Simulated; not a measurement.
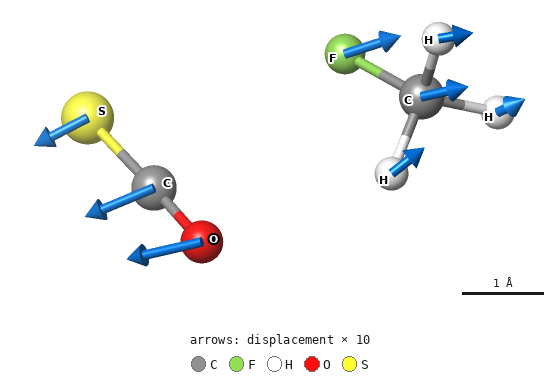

A relaxation of C₂H₃FOS. The starting structure is drawn; blue arrows show the displacements, 10 times their true length. The two geometries are superimposed by the best rigid fit.

Style: ball-and-stick. Shown at a tilt.

These are results of RKS PBE0-D4/def2-TZVP, not measurements. Settings: force threshold 0.005 eV/Å; at most 200 steps.

### Describe the change and its energy.

The atom that moves furthest after the best rigid fit is the O atom (0.10 Å). Largest moves by element: O 0.10 Å, C 0.10 Å, F 0.08 Å, S 0.08 Å, H 0.05 Å. Among the contacts that change: C–O 1.174 → 1.153 Å, C–H 1.112 → 1.092 Å, C–S 1.573 → 1.556 Å. After 5 geometry steps the energy has fallen by 1.42 kcal/mol. Largest force component: 1.8 eV/Å at the start, 0.0029 eV/Å at the end.

Limits of the set-up: the start holds two separate molecules, 2.6 Å apart at their closest, whose relative position is a soft coordinate.

The PBE0-D4/def2-TZVP relaxation behind this (8 atoms in its input) took 13 s (wall time) on 4 threads of Arm Neoverse V2. Command: `dft run in.yaml --threads 4 --pin off --events-out ev --progress --plain --max-ram 9574MiB`. The host was shared with other jobs. The program was a development build.
